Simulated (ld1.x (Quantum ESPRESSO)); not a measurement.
Pseudopotential generation for Dy

Dysprosium (Dy, Z = 66), core [Xe], reference valence 4f9 5d1 6s2 6p0, valence charge 12. Level asked for: TM potential, PBE, scalar-relativistic, made with ld1.x (Quantum ESPRESSO) 7.5.

## Input
```
 &input
   title='Dy', zed=66., rel=1, dft='PBE', iswitch=3,
   config='[Xe] 4f9 5d1 6s2 6p0',
   nld=4, rlderiv=3.30, eminld=-3.0, emaxld=5.0, deld=0.02
 /
 &inputp
   pseudotype=2, tm=.true., lloc=0,
   nlcc=.true.,
   file_pseudopw='Dy.UPF', file_wfcaegen='ae.wfc', file_wfcncgen='nc.wfc', file_beta='beta', file_chi='chi'
 /
4
6P  2  1   0.00   0.00  3.05  3.05  0.0
5D  3  2   1.00   0.00  2.40  2.40  0.0
4F  4  3   9.00   0.00  1.40  1.40  0.0
6S  1  0   2.00   0.00  1.45  1.45  0.0
 &test
   configts(1)='4f9 5d1 6s2 6p0'
 /
```

Launched with:
```bash
ld1.x < Dy.in > Dy.out
```

## The program's output
```
     Program LD1 v.7.5
     --------------------------- All-electron run ----------------------------

     Dy
     scalar relativistic calculation

     atomic number is 66.00
     dft =PBE   lsd =0 sic =0 latt =0  beta=0.20 tr2=1.0E-14
     Exchange-correlation= PBE
                           (   1   4   3   4   0   0   0)
     mesh =1265 r(mesh) = 100.51885 a.u. xmin = -7.00 dx = 0.01250
     1 Ry =  13.60569312 eV, c = 137.03599908

     n l     nl                  e(Ry)          e(Ha)          e(eV)
     1 0     1S 1( 2.00)     -3944.6260     -1972.3130    -53669.3702
     2 0     2S 1( 2.00)      -657.3026      -328.6513     -8943.0572
     2 1     2P 1( 6.00)      -583.2192      -291.6096     -7935.1017
     3 0     3S 1( 2.00)      -146.7663       -73.3832     -1996.8577
     3 1     3P 1( 6.00)      -124.0287       -62.0143     -1687.4958
     4 0     4S 1( 2.00)       -29.4627       -14.7314      -400.8610
     4 1     4P 1( 6.00)       -21.9689       -10.9845      -298.9026
     3 2     3D 1(10.00)       -94.8071       -47.4036     -1289.9166
     5 0     5S 1( 2.00)        -3.8828        -1.9414       -52.8285
     5 1     5P 1( 6.00)        -2.0955        -1.0478       -28.5111
     4 2     4D 1(10.00)       -11.7657        -5.8829      -160.0810
     4 3     4F 1( 9.00)        -0.6753        -0.3377        -9.1882
     5 2     5D 1( 1.00)        -0.1699        -0.0850        -2.3118
     6 0     6S 1( 2.00)        -0.3134        -0.1567        -4.2646
     6 1     6P 1( 0.00)        -0.0979        -0.0489        -1.3318

     final scf error:  2.8E-15 reached in  31 iterations

     Etot =  -24314.196753 Ry,  -12157.098376 Ha, -330811.499548 eV

     Ekin =   26234.757503 Ry,   13117.378752 Ha,  356942.059748 eV
     Encl =  -59474.777315 Ry,  -29737.388657 Ha, -809195.568700 eV
     Eh   =    9451.073555 Ry,    4725.536777 Ha,  128588.406470 eV
     Exc  =    -525.250496 Ry,    -262.625248 Ha,   -7146.397066 eV

     normalization and overlap integrals

     s(1S/1S) =  1.000000  <r> =   0.0211  <r2> =    0.0006  r(max) =   0.0134
     s(2S/2S) =  1.000000  <r> =   0.0898  <r2> =    0.0095  r(max) =   0.0760
     s(2P/2P) =  1.000000  <r> =   0.0795  <r2> =    0.0077  r(max) =   0.0614
     s(3S/3S) =  1.000000  <r> =   0.2345  <r2> =    0.0628  r(max) =   0.2145
     s(3P/3P) =  1.000000  <r> =   0.2334  <r2> =    0.0631  r(max) =   0.2118
     s(4S/4S) =  1.000000  <r> =   0.5293  <r2> =    0.3162  r(max) =   0.4955
     s(4P/4P) =  1.000000  <r> =   0.5607  <r2> =    0.3576  r(max) =   0.5145
     s(3D/3D) =  1.000000  <r> =   0.2121  <r2> =    0.0528  r(max) =   0.1734
     s(5S/5S) =  1.000000  <r> =   1.2822  <r2> =    1.8500  r(max) =   1.1449
     s(5P/5P) =  1.000000  <r> =   1.5085  <r2> =    2.5892  r(max) =   1.2974
     s(4D/4D) =  1.000000  <r> =   0.6076  <r2> =    0.4283  r(max) =   0.5341
     s(4F/4F) =  1.000000  <r> =   0.8176  <r2> =    0.8841  r(max) =   0.5341
     s(5D/5D) =  1.000000  <r> =   2.8530  <r2> =   10.2080  r(max) =   1.9114
     s(6S/6S) =  1.000000  <r> =   3.8868  <r2> =   17.2014  r(max) =   3.3130
     s(6P/6P) =  1.000000  <r> =   5.5645  <r2> =   35.8670  r(max) =   4.4720

     ------------------------ End of All-electron run ------------------------

     --------------------- Generating NC pseudopotential ---------------------

      Generating local pot.: lloc=0, matching radius rcloc =   1.4500

      Computing core charge for nlcc:

       r > 0.83 : true rho core
       r < 0.83 : rho core = a sin(br)/r    a=  33.43  b=   3.07

      Integrated core pseudo-charge :  19.08

      Wfc   6P  rcut= 3.035  Using Troullier-Martins method

      Wfc   5D  rcut= 2.424  Using Troullier-Martins method

      Wfc   4F  rcut= 1.398  Using Troullier-Martins method

       Warning: n=1, l=0 expected 0 nodes, found 1
       Setting wfc to zero for this iteration
       (This warning will only be printed once per wavefunction)

     ------------------- End of pseudopotential generation -------------------

     --------------------------- All-electron run ----------------------------

     Dy
     scalar relativistic calculation

     atomic number is 66.00
     dft =PBE   lsd =0 sic =0 latt =0  beta=0.20 tr2=1.0E-14
     Exchange-correlation= PBE
                           (   1   4   3   4   0   0   0)
     mesh =1265 r(mesh) = 100.51885 a.u. xmin = -7.00 dx = 0.01250
     1 Ry =  13.60569312 eV, c = 137.03599908

     n l     nl                  e(Ry)          e(Ha)          e(eV)
     1 0     1S 1( 2.00)     -3944.6260     -1972.3130    -53669.3702
     2 0     2S 1( 2.00)      -657.3026      -328.6513     -8943.0572
     2 1     2P 1( 6.00)      -583.2192      -291.6096     -7935.1017
     3 0     3S 1( 2.00)      -146.7663       -73.3832     -1996.8577
     3 1     3P 1( 6.00)      -124.0287       -62.0143     -1687.4958
     4 0     4S 1( 2.00)       -29.4627       -14.7314      -400.8610
     4 1     4P 1( 6.00)       -21.9689       -10.9845      -298.9026
     3 2     3D 1(10.00)       -94.8071       -47.4036     -1289.9166
     5 0     5S 1( 2.00)        -3.8828        -1.9414       -52.8285
     5 1     5P 1( 6.00)        -2.0955        -1.0478       -28.5111
     4 2     4D 1(10.00)       -11.7657        -5.8829      -160.0810
     4 3     4F 1( 9.00)        -0.6753        -0.3377        -9.1882
     5 2     5D 1( 1.00)        -0.1699        -0.0850        -2.3118
     6 0     6S 1( 2.00)        -0.3134        -0.1567        -4.2646
     6 1     6P 1( 0.00)        -0.0979        -0.0489        -1.3318

     final scf error:  2.8E-15 reached in  31 iterations

     Etot =  -24314.196753 Ry,  -12157.098376 Ha, -330811.499548 eV

     Ekin =   26234.757503 Ry,   13117.378752 Ha,  356942.059748 eV
     Encl =  -59474.777315 Ry,  -29737.388657 Ha, -809195.568700 eV
     Eh   =    9451.073555 Ry,    4725.536777 Ha,  128588.406470 eV
     Exc  =    -525.250496 Ry,    -262.625248 Ha,   -7146.397066 eV

     normalization and overlap integrals

     s(1S/1S) =  1.000000  <r> =   0.0211  <r2> =    0.0006  r(max) =   0.0134
     s(2S/2S) =  1.000000  <r> =   0.0898  <r2> =    0.0095  r(max) =   0.0760
     s(2P/2P) =  1.000000  <r> =   0.0795  <r2> =    0.0077  r(max) =   0.0614
     s(3S/3S) =  1.000000  <r> =   0.2345  <r2> =    0.0628  r(max) =   0.2145
     s(3P/3P) =  1.000000  <r> =   0.2334  <r2> =    0.0631  r(max) =   0.2118
     s(4S/4S) =  1.000000  <r> =   0.5293  <r2> =    0.3162  r(max) =   0.4955
     s(4P/4P) =  1.000000  <r> =   0.5607  <r2> =    0.3576  r(max) =   0.5145
     s(3D/3D) =  1.000000  <r> =   0.2121  <r2> =    0.0528  r(max) =   0.1734
     s(5S/5S) =  1.000000  <r> =   1.2822  <r2> =    1.8500  r(max) =   1.1449
     s(5P/5P) =  1.000000  <r> =   1.5085  <r2> =    2.5892  r(max) =   1.2974
     s(4D/4D) =  1.000000  <r> =   0.6076  <r2> =    0.4283  r(max) =   0.5341
     s(4F/4F) =  1.000000  <r> =   0.8176  <r2> =    0.8841  r(max) =   0.5341
     s(5D/5D) =  1.000000  <r> =   2.8530  <r2> =   10.2080  r(max) =   1.9114
     s(6S/6S) =  1.000000  <r> =   3.8868  <r2> =   17.2014  r(max) =   3.3130
     s(6P/6P) =  1.000000  <r> =   5.5645  <r2> =   35.8670  r(max) =   4.4720

     ------------------------ End of All-electron run ------------------------

     Computing logarithmic derivative in   3.29239

       Warning: n=4, l=3 expected 0 nodes, found 2
       Setting wfc to zero for this iteration
       (This warning will only be printed once per wavefunction)

       Warning: n=3, l=2 expected 0 nodes, found 1
       Setting wfc to zero for this iteration
       (This warning will only be printed once per wavefunction)

 %%%%%%%%%%%%%%%%%%%%%%%%%%%%%%%%%%%%%%%%%%%%%%%%%%%%%%%%%%%%%%%%%%%%%%%%%%%%%%
     Error in routine run_pseudo (1):
     Errors in PS-KS equation
 %%%%%%%%%%%%%%%%%%%%%%%%%%%%%%%%%%%%%%%%%%%%%%%%%%%%%%%%%%%%%%%%%%%%%%%%%%%%%%

     stopping ...
```

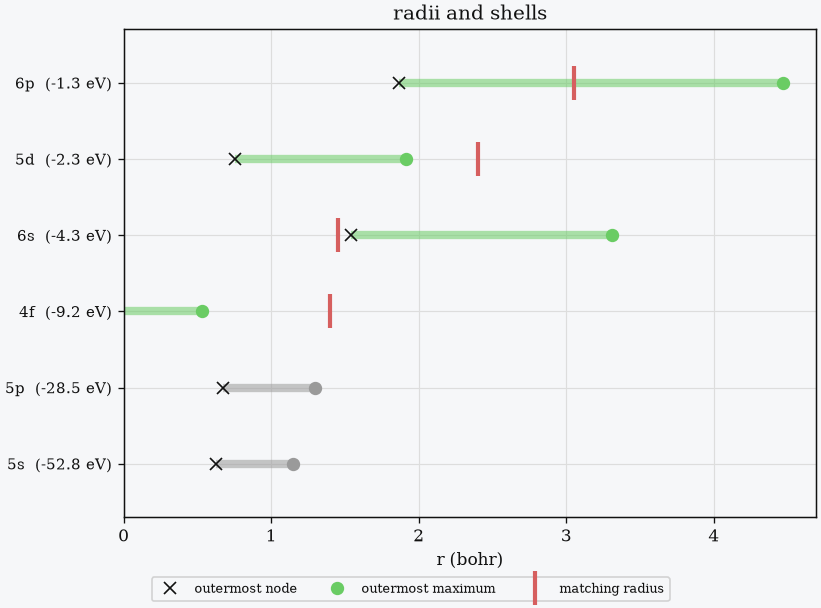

*Outer shells of the all-electron reference atom: each bar runs from the outermost node (or the nucleus) to the outermost maximum of u(r); the tick is the radius chosen for the pseudo-wave. Shells without a tick have no pseudo-wave of their own. Levels, nodes and maxima are from ld1.x, scalar-relativistic.*

- Radii against the shells: 4f: 1.40 bohr, outside the maximum; 6s: 1.45 bohr, inside the outermost node; 5d: 2.40 bohr, outside the maximum; 6p: 3.05 bohr, between node and maximum.

## Outcome

- outcome: ended with an error
- hardware: 1 CPU thread, shared host
- wall time: 0.8 s

## What went wrong

The generator stopped with the message “run_pseudo: Errors in PS-KS equation”. In words: the pseudo-atom solver did not find the valence states with the expected number of nodes, which is the usual sign of a ghost state. The 6s radius (1.450 bohr) lies inside the outermost all-electron node (1.544 bohr).
